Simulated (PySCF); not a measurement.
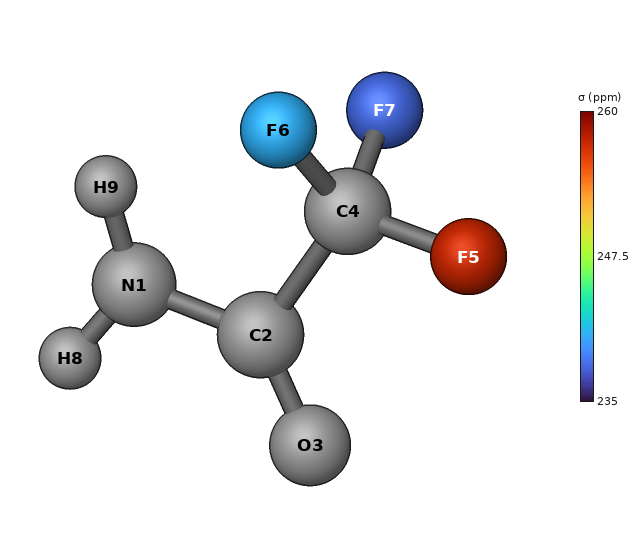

Atoms are coloured by their isotropic NMR shieldings (F only, the others grey). Geometry: a frame of a GFN2-xTB molecular-dynamics simulation, not a minimum. Level of theory: GIAO PBE0/pcSseg-1 NMR shielding, non-relativistic, gas phase (PySCF 2.14.0).

List the isotropic NMR shieldings of the F atoms.

```
atom  σ (ppm)
  F5    257.3
  F6    240.8
  F7    238.1
```

Cost: the PBE0/pcSseg-1 NMR shielding run behind this (9 atoms in its input) took 21 s on one thread (processor not recorded).
